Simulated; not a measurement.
# Geometry relaxation of C₆₃ (charge −2) (part 1 of 2)

C₆₃ (defect cell, 63 atoms in the cell, total charge −2), computed with DFT, PBEsol, PAW, plane waves.

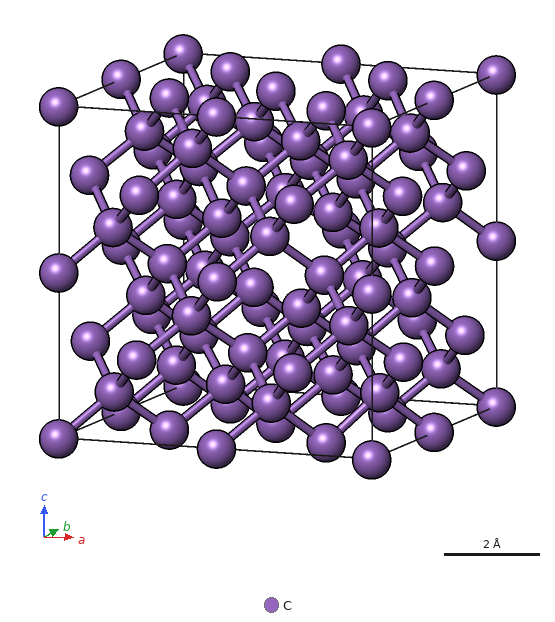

The structure as given in the input (ball-and-stick view of the cell of the calculation, seen slightly off an axis). An atom can appear more than once, as a periodic image.

Input
```yaml
crystal:
  lattice:
    - [7.107606, 0.000000, 0.000000]
    - [0.000000, 7.107606, 0.000000]
    - [0.000000, 0.000000, 7.107606]
  atoms:
    - { symbol: C, position: [0.999187, 0.998302, 0.997013] }
    - { symbol: C, position: [0.998740, 0.000697, 0.496274] }
    - { symbol: C, position: [0.999810, 0.498503, 0.000227] }
    - { symbol: C, position: [0.002334, 0.495116, 0.501934] }
    - { symbol: C, position: [0.502894, 0.999597, 0.998171] }
    - { symbol: C, position: [0.504410, 0.001482, 0.501761] }
    - { symbol: C, position: [0.496791, 0.492265, 0.996945] }
    - { symbol: C, position: [0.126123, 0.125488, 0.126082] }
    - { symbol: C, position: [0.122207, 0.125337, 0.621238] }
    - { symbol: C, position: [0.125757, 0.625046, 0.127336] }
    - { symbol: C, position: [0.126691, 0.626533, 0.626488] }
    - { symbol: C, position: [0.626863, 0.127405, 0.124051] }
    - { symbol: C, position: [0.622637, 0.127727, 0.625714] }
    - { symbol: C, position: [0.626111, 0.625874, 0.129448] }
    - { symbol: C, position: [0.626967, 0.623249, 0.619518] }
    - { symbol: C, position: [0.252695, 0.250310, 0.999597] }
    - { symbol: C, position: [0.247999, 0.245361, 0.501143] }
    - { symbol: C, position: [0.248876, 0.749091, 0.998726] }
    - { symbol: C, position: [0.248229, 0.748043, 0.502545] }
    - { symbol: C, position: [0.751131, 0.256257, 0.991658] }
    - { symbol: C, position: [0.749437, 0.246450, 0.498115] }
    - { symbol: C, position: [0.751076, 0.752468, 0.003367] }
    - { symbol: C, position: [0.751493, 0.751007, 0.500563] }
    - { symbol: C, position: [0.380427, 0.380621, 0.124935] }
    - { symbol: C, position: [0.370542, 0.376055, 0.624982] }
    - { symbol: C, position: [0.377035, 0.868696, 0.122529] }
    - { symbol: C, position: [0.373363, 0.877515, 0.622537] }
    - { symbol: C, position: [0.875670, 0.373407, 0.131715] }
    - { symbol: C, position: [0.873199, 0.373169, 0.627830] }
    - { symbol: C, position: [0.871775, 0.875253, 0.123420] }
    - { symbol: C, position: [0.874420, 0.882112, 0.623382] }
    - { symbol: C, position: [0.246548, 0.002376, 0.249497] }
    - { symbol: C, position: [0.254798, 0.003479, 0.746008] }
    - { symbol: C, position: [0.247646, 0.502132, 0.248123] }
    - { symbol: C, position: [0.245465, 0.508327, 0.751871] }
    - { symbol: C, position: [0.747723, 0.997354, 0.243656] }
    - { symbol: C, position: [0.750462, 0.000247, 0.751110] }
    - { symbol: C, position: [0.750166, 0.502234, 0.245190] }
    - { symbol: C, position: [0.751949, 0.495826, 0.748780] }
    - { symbol: C, position: [0.371077, 0.130051, 0.370256] }
    - { symbol: C, position: [0.375745, 0.125553, 0.875338] }
    - { symbol: C, position: [0.373354, 0.626671, 0.376895] }
    - { symbol: C, position: [0.374874, 0.626345, 0.876397] }
    - { symbol: C, position: [0.874911, 0.127638, 0.372891] }
    - { symbol: C, position: [0.873407, 0.126021, 0.871757] }
    - { symbol: C, position: [0.876734, 0.629134, 0.377188] }
    - { symbol: C, position: [0.875490, 0.619076, 0.874808] }
    - { symbol: C, position: [0.000304, 0.250763, 0.251325] }
    - { symbol: C, position: [0.998293, 0.248249, 0.751058] }
    - { symbol: C, position: [0.997312, 0.751895, 0.252115] }
    - { symbol: C, position: [0.001139, 0.752879, 0.747496] }
    - { symbol: C, position: [0.501609, 0.253998, 0.247513] }
    - { symbol: C, position: [0.499289, 0.246796, 0.750751] }
    - { symbol: C, position: [0.496543, 0.745133, 0.248232] }
    - { symbol: C, position: [0.504436, 0.742890, 0.749942] }
    - { symbol: C, position: [0.126909, 0.377686, 0.376997] }
    - { symbol: C, position: [0.121590, 0.380140, 0.870874] }
    - { symbol: C, position: [0.118389, 0.873981, 0.372941] }
    - { symbol: C, position: [0.124621, 0.875975, 0.872463] }
    - { symbol: C, position: [0.625812, 0.371738, 0.370997] }
    - { symbol: C, position: [0.622575, 0.373810, 0.874162] }
    - { symbol: C, position: [0.622677, 0.872154, 0.376313] }
    - { symbol: C, position: [0.624874, 0.874790, 0.872545] }
  symmetry: { detect: false }
kpoints:
  mp_grid: { grid: [1, 1, 1], shift: [0.25, 0.25, 0.25] }
hamiltonian:
  xc: pbesol
total_charge: -2
scf:
  occupations: { method: fermi_dirac, width: 0.01 }
relax:
  f_tol: 0.03
  max_steps: 80
  escape_saddle: false
  adjacent_minimum: "off"
output:
  forces: true
  eigenvalues: true
  populations: true
  charged_corrections: { epsilon: 5.7 }
```

Launched with:
```bash
dft run in.yaml --threads 4 --pin off --max-ram 42750MiB --runs-dir r --events-out ev --progress --plain --backend cuda --devices 0, --max-vram 37GiB
```

Output
```
Pseudopotentials: kind: paw
Functional definition: PBEsol
  exchange = pbesol_x
  correlation = pbesol_c
Crystal: 63 atoms, lattice volume = 359.062 Å³
Basis set: ecut = 420 eV, 7075 PW (Γ), exchange–correlation on 96×96×96 points (8 copies of the dense FFT grid, shifted against one another)
Bands: 190, of which v1, the nominal top of the filled ones, is band 127 counted from 1 (126 counted from 0)
Symmetry: 1 space group operations
k-points: 1
Non-local potential: C, projectors of the file, l = 0: 2, l = 1: 2, l = 2: 1
PAW form: soft (Blöchl's): semilocal exchange-correlation on the pseudo side does not see the compensation charge
PAW frozen core: C, regenerated for the run's functional, and the local potential with it (the file was generated under x = pbe(κ = 0.804, μ = 0.2195149727645171), c = pbe(β = 0.06672455060314922))
PAW one-centre angular grid: C, 110 points (default); XC on 64 Gauss nodes
Initial density: superposition of atomic densities (neutral atoms scaled as one to the charged cell's electrons: chi_scale 0, normalization atom), corrected by the library's trained network
Initial wavefunctions: pseudopotential atomic-orbital guess
Functional: x = pbesol(κ = 0.804, μ = 0.12345679012345678), c = pbesol(β = 0.046)
SCF iter   1: F=—  HF=-15502.393334 eV  |F-HF|=—  |Δ(HF+E_count)|=         —  Δρ=3.45e-2  dr2=8.53e0  ethr=1.77e-3  ⟨swp⟩=6.0  Hψ=762  notcnv=0  defer=50
preconditioner: auto → Resta (q_TF=auto, 2.575 Å⁻¹)  ε∞=4.5  [insulator: Δε(μ)=0.058 eV  Ē_g=16.813 eV  σ=0.010 eV  W_gap=0.89  n_scr=92 (ndim 8)  ℏωp=31.2 eV  f_vac=0.000  D(μ)=20.03/eV (n_scr^D=178)  ε∞_Penn≈4.5]
SCF iter   2: F=—  HF=-15501.173457 eV  |F-HF|=—  |Δ(HF+E_count)|=    1.22e0  Δρ=3.19e-2  dr2=5.41e0  ethr=1.77e-3  ⟨swp⟩=2.0  Hψ=243  notcnv=0  defer=54
SCF iter   3: F=—  HF=-15501.281476 eV  |F-HF|=—  |Δ(HF+E_count)|=   1.08e-1  Δρ=3.14e-2  dr2=4.93e0  ethr=1.77e-3  ⟨swp⟩=2.0  Hψ=225  notcnv=0  defer=54
SCF iter   4: F=—  HF=-15500.920747 eV  |F-HF|=—  |Δ(HF+E_count)|=   3.61e-1  Δρ=2.26e-2  dr2=2.68e0  ethr=1.77e-3  ⟨swp⟩=2.0  Hψ=139  notcnv=0  defer=54
SCF iter   5: F=—  HF=-15500.742152 eV  |F-HF|=—  |Δ(HF+E_count)|=   1.79e-1  Δρ=1.88e-2  dr2=2.02e0  ethr=1.05e-3  ⟨swp⟩=1.0  Hψ=219  notcnv=0  defer=54
SCF iter   6: F=—  HF=-15500.691049 eV  |F-HF|=—  |Δ(HF+E_count)|=   5.11e-2  Δρ=1.60e-2  dr2=1.50e0  ethr=7.94e-4  ⟨swp⟩=1.0  Hψ=136  notcnv=0  defer=54
SCF iter   7: F=—  HF=-15500.675248 eV  |F-HF|=—  |Δ(HF+E_count)|=   1.58e-2  Δρ=2.00e-2  dr2=2.22e0  ethr=5.92e-4  ⟨swp⟩=1.0  Hψ=136  notcnv=0  defer=54
SCF iter   8: F=—  HF=-15500.686751 eV  |F-HF|=—  |Δ(HF+E_count)|=   1.15e-2  Δρ=2.07e-2  dr2=2.33e0  ethr=5.92e-4  ⟨swp⟩=1.0  Hψ=136  notcnv=0  defer=54
SCF iter   9: F=—  HF=-15500.654944 eV  |F-HF|=—  |Δ(HF+E_count)|=   3.18e-2  Δρ=1.28e-2  dr2=9.70e-1  ethr=5.92e-4  ⟨swp⟩=1.0  Hψ=136  notcnv=0  defer=54
SCF iter  10: F=—  HF=-15500.650254 eV  |F-HF|=—  |Δ(HF+E_count)|=   4.69e-3  Δρ=1.39e-2  dr2=1.06e0  ethr=3.82e-4  ⟨swp⟩=1.0  Hψ=136  notcnv=0  defer=54
SCF iter  11: F=—  HF=-15500.651910 eV  |F-HF|=—  |Δ(HF+E_count)|=   1.66e-3  Δρ=1.05e-2  dr2=6.39e-1  ethr=3.82e-4  ⟨swp⟩=1.0  Hψ=219  notcnv=0  defer=54
SCF iter  12: F=—  HF=-15500.645461 eV  |F-HF|=—  |Δ(HF+E_count)|=   6.45e-3  Δρ=8.64e-3  dr2=4.40e-1  ethr=2.52e-4  ⟨swp⟩=1.0  Hψ=136  notcnv=0  defer=54
SCF iter  13: F=—  HF=-15500.639943 eV  |F-HF|=—  |Δ(HF+E_count)|=   5.52e-3  Δρ=7.19e-3  dr2=3.02e-1  ethr=1.73e-4  ⟨swp⟩=1.0  Hψ=136  notcnv=0  defer=54
SCF iter  14: F=—  HF=-15500.634533 eV  |F-HF|=—  |Δ(HF+E_count)|=   5.41e-3  Δρ=4.12e-3  dr2=9.49e-2  ethr=1.19e-4  ⟨swp⟩=1.0  Hψ=136  notcnv=0  defer=54
SCF iter  15: F=—  HF=-15500.632583 eV  |F-HF|=—  |Δ(HF+E_count)|=   1.95e-3  Δρ=2.68e-3  dr2=3.52e-2  ethr=3.74e-5  ⟨swp⟩=1.0  Hψ=136  notcnv=0  defer=54
SCF iter  16: F=—  HF=-15500.632470 eV  |F-HF|=—  |Δ(HF+E_count)|=   1.13e-4  Δρ=6.51e-3  dr2=2.31e-1  ethr=1.39e-5  ⟨swp⟩=2.0  Hψ=138  notcnv=0  defer=54  recentre
SCF iter  17: F=—  HF=-15500.629824 eV  |F-HF|=—  |Δ(HF+E_count)|=   2.65e-3  Δρ=3.69e-3  dr2=7.33e-2  ethr=1.39e-5  ⟨swp⟩=2.0  Hψ=137  notcnv=0  defer=54
SCF iter  18: F=—  HF=-15500.628232 eV  |F-HF|=—  |Δ(HF+E_count)|=   1.59e-3  Δρ=5.33e-4  dr2=1.69e-3  ethr=1.39e-5  ⟨swp⟩=1.0  Hψ=136  notcnv=0  defer=54
SCF iter  19: F=—  HF=-15500.634005 eV  |F-HF|=—  |Δ(HF+E_count)|=   5.77e-3  Δρ=2.77e-4  dr2=4.13e-4  ethr=6.67e-7  ⟨swp⟩=2.0  Hψ=149  notcnv=0  defer=54
SCF iter  20: F=-15500.633976 eV  HF=-15500.633994 eV  |F-HF|=1.80e-5  |Δ(HF+E_count)|=   1.10e-5  Δρ=6.20e-5  dr2=2.14e-5  ethr=8.86e-9  ⟨swp⟩=15.0  Hψ=1101  notcnv=0
relax step   1: F+E_penalty+E_count = -15500.63397591 eV  Δ(F+E_penalty+E_count) = +0.000e0 eV  max|allowed force component| = 3.025e0 eV/Å  Δτ_max = 0.0000 Å  (20 SCF iters, dr2 threshold 2.25e-5 eV, accepted)
Initial density: handed on by an earlier stage of this run
Initial wavefunctions: those handed on with the density
preconditioner: auto → Resta (q_TF=auto, 2.575 Å⁻¹)  ε∞=4.4  [insulator: Δε(μ)=0.220 eV  Ē_g=16.864 eV  σ=0.010 eV  W_gap=1.00  n_scr=92 (ndim 8)  ℏωp=31.2 eV  f_vac=0.000  D(μ)=0.01/eV (n_scr^D=0)  ε∞_Penn≈4.4]
relax step   2: F+E_penalty+E_count = -15502.46683168 eV  Δ(F+E_penalty+E_count) = -1.833e0 eV  max|allowed force component| = 1.492e0 eV/Å  Δτ_max = 0.0854 Å  (7 SCF iters, dr2 threshold 1.00e-4 eV, accepted)
preconditioner: auto → Resta (q_TF=auto, 2.575 Å⁻¹)  ε∞=4.4  [insulator: Δε(μ)=0.310 eV  Ē_g=16.869 eV  σ=0.010 eV  W_gap=1.00  n_scr=92 (ndim 8)  ℏωp=31.2 eV  f_vac=0.000  D(μ)=0.00/eV (n_scr^D=0)  ε∞_Penn≈4.4]
SCF 3 converged in 6 iterations: F = -15502.820510 eV  dr2 = 2.79e-5
  greatest PAW one-centre occupation: 0.655 electrons in one spin orbital (limit 2), on the C atom at site 24 (counted from 0), in its partial waves of l = 0
relax step   3: F+E_penalty+E_count = -15502.82051026 eV  Δ(F+E_penalty+E_count) = -3.537e-1 eV  max|allowed force component| = 1.449e0 eV/Å  Δτ_max = 0.0837 Å  (6 SCF iters, dr2 threshold 1.00e-4 eV, accepted)
SCF iter   1: F=—  HF=-15502.995249 eV  |F-HF|=—  |Δ(HF+E_count)|=         —  Δρ=5.91e-3  dr2=1.09e-1  ethr=4.26e-4  ⟨swp⟩=3.0  Hψ=336  notcnv=0  defer=56
preconditioner: auto → Resta (q_TF=auto, 2.575 Å⁻¹)  ε∞=4.4  [insulator: Δε(μ)=0.141 eV  Ē_g=16.847 eV  σ=0.010 eV  W_gap=1.00  n_scr=92 (ndim 8)  ℏωp=31.2 eV  f_vac=0.000  D(μ)=0.35/eV (n_scr^D=0)  ε∞_Penn≈4.4]
SCF iter   2: F=—  HF=-15502.975469 eV  |F-HF|=—  |Δ(HF+E_count)|=   1.98e-2  Δρ=2.98e-3  dr2=2.44e-2  ethr=4.28e-5  ⟨swp⟩=2.0  Hψ=223  notcnv=0  defer=56
SCF iter   3: F=—  HF=-15502.971641 eV  |F-HF|=—  |Δ(HF+E_count)|=   3.83e-3  Δρ=2.35e-3  dr2=2.59e-2  ethr=9.60e-6  ⟨swp⟩=2.0  Hψ=180  notcnv=0  defer=56
SCF iter   4: F=—  HF=-15502.970512 eV  |F-HF|=—  |Δ(HF+E_count)|=   1.13e-3  Δρ=3.08e-4  dr2=3.57e-4  ethr=9.60e-6  ⟨swp⟩=2.0  Hψ=135  notcnv=0  defer=56
SCF iter   5: F=—  HF=-15502.970476 eV  |F-HF|=—  |Δ(HF+E_count)|=   3.58e-5  Δρ=1.22e-4  dr2=8.33e-5  ethr=1.41e-7  ⟨swp⟩=2.0  Hψ=179  notcnv=0  defer=56
SCF iter   6: F=-15502.970439 eV  HF=-15502.970471 eV  |F-HF|=3.18e-5  |Δ(HF+E_count)|=   4.85e-6  Δρ=7.30e-5  dr2=3.64e-5  ethr=3.28e-8  ⟨swp⟩=12.0  Hψ=921  notcnv=0
SCF 4 converged in 6 iterations: F = -15502.970439 eV  dr2 = 3.64e-5
  greatest PAW one-centre occupation: 0.651 electrons in one spin orbital (limit 2), on the C atom at site 24 (counted from 0), in its partial waves of l = 0
relax step   4: F+E_penalty+E_count = -15502.97043909 eV  Δ(F+E_penalty+E_count) = -1.499e-1 eV  max|allowed force component| = 1.177e-1 eV/Å  Δτ_max = 0.0490 Å  (6 SCF iters, dr2 threshold 1.00e-4 eV, accepted)
SCF iter   1: F=—  HF=-15502.971735 eV  |F-HF|=—  |Δ(HF+E_count)|=         —  Δρ=7.46e-4  dr2=2.11e-3  ethr=7.25e-6  ⟨swp⟩=3.0  Hψ=329  notcnv=0  defer=56
preconditioner: auto → Resta (q_TF=auto, 2.575 Å⁻¹)  ε∞=4.4  [insulator: Δε(μ)=0.144 eV  Ē_g=16.848 eV  σ=0.010 eV  W_gap=1.00  n_scr=92 (ndim 8)  ℏωp=31.2 eV  f_vac=0.000  D(μ)=0.29/eV (n_scr^D=0)  ε∞_Penn≈4.4]
SCF iter   2: F=—  HF=-15502.971582 eV  |F-HF|=—  |Δ(HF+E_count)|=   1.53e-4  Δρ=4.19e-4  dr2=4.53e-4  ethr=8.30e-7  ⟨swp⟩=1.0  Hψ=219  notcnv=0  defer=56
SCF iter   3: F=—  HF=-15502.970661 eV  |F-HF|=—  |Δ(HF+E_count)|=   9.21e-4  Δρ=3.41e-4  dr2=6.39e-4  ethr=1.79e-7  ⟨swp⟩=2.0  Hψ=137  notcnv=0  defer=56
SCF iter   4: F=—  HF=-15502.969829 eV  |F-HF|=—  |Δ(HF+E_count)|=   8.31e-4  Δρ=6.55e-5  dr2=3.48e-5  ethr=1.79e-7  ⟨swp⟩=1.0  Hψ=134  notcnv=0  defer=56
SCF iter   5: F=—  HF=-15502.972485 eV  |F-HF|=—  |Δ(HF+E_count)|=   2.66e-3  Δρ=4.94e-5  dr2=1.89e-5  ethr=1.37e-8  ⟨swp⟩=2.0  Hψ=147  notcnv=0  defer=56
SCF iter   6: F=—  HF=-15502.972484 eV  |F-HF|=—  |Δ(HF+E_count)|=   6.28e-7  Δρ=1.59e-5  dr2=2.04e-6  ethr=7.43e-9  ⟨swp⟩=1.0  Hψ=134  notcnv=0  defer=56
SCF iter   7: F=—  HF=-15502.972484 eV  |F-HF|=—  |Δ(HF+E_count)|=   1.31e-7  Δρ=6.18e-6  dr2=2.60e-7  ethr=8.04e-10  ⟨swp⟩=2.0  Hψ=135  notcnv=0  defer=56
SCF iter   8: F=-15502.972484 eV  HF=-15502.972484 eV  |F-HF|=6.94e-9  |Δ(HF+E_count)|=   2.04e-8  Δρ=1.43e-6  dr2=9.86e-9  ethr=3.94e-11  ⟨swp⟩=11.0  Hψ=785  notcnv=0
SCF 5 converged in 8 iterations: F = -15502.972484 eV  dr2 = 9.86e-9
relax step   5: F+E_penalty+E_count = -15502.97248408 eV  Δ(F+E_penalty+E_count) = -2.045e-3 eV  max|allowed force component| = 2.382e-2 eV/Å  Δτ_max = 0.0046 Å  (8 SCF iters, accepted)
```

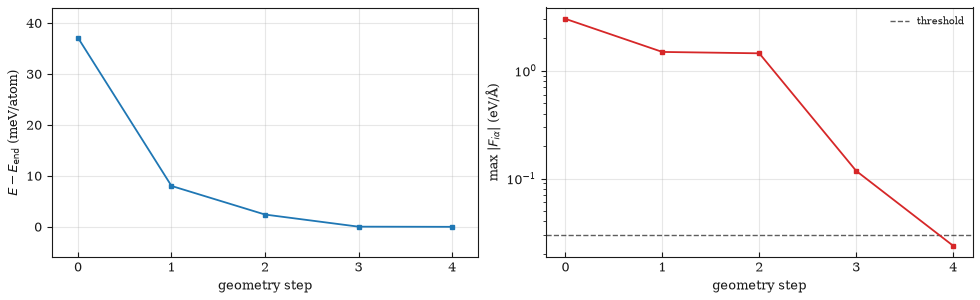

Progress of the relaxation, step by step (the first geometry is step 0 here and step 1 in the log).

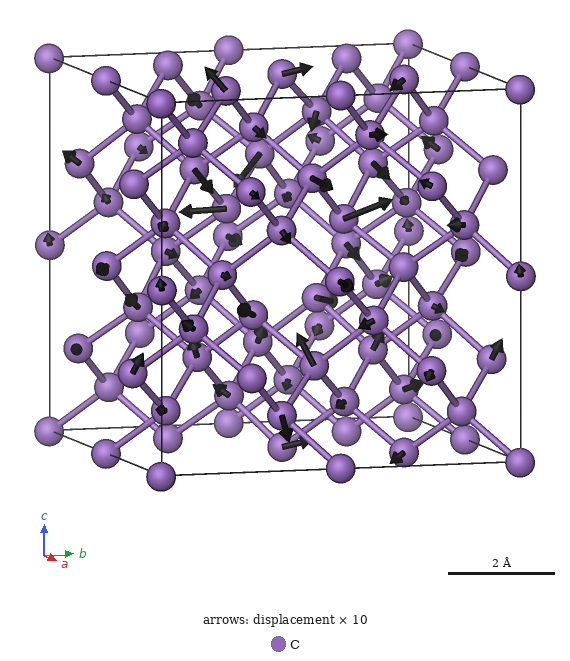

The starting structure with the displacements as black arrows, magnified 10 times (ball-and-stick view of the cell of the calculation, seen slightly off an axis). C15 moves most: 0.11 Å. The cell stays as it was. Among the contacts that change: C17–C25 1.548 → 1.460 Å, C7–C14 1.623 → 1.543 Å, C21–C60 1.543 → 1.466 Å, C7–C24 1.463 → 1.538 Å. Among the angles that change: C14–C38–C28 114.3° → 108.0°, C17–C25–C53 107.4° → 113.6°, C3–C28–C20 103.9° → 109.3°. The energy falls by 37.1 meV per atom in 4 geometry steps. Largest force component: 3 eV/Å at the start, 0.024 eV/Å at the end. (Atoms are counted from 1 in the order of the input.)

The PBEsol relaxation behind this (63 atoms in its input) needed 5.6 s of wall time on one NVIDIA H100 GPU, with 4 threads of AMD EPYC 7R13. The host was shared, so the time is rough. The program was a development build.
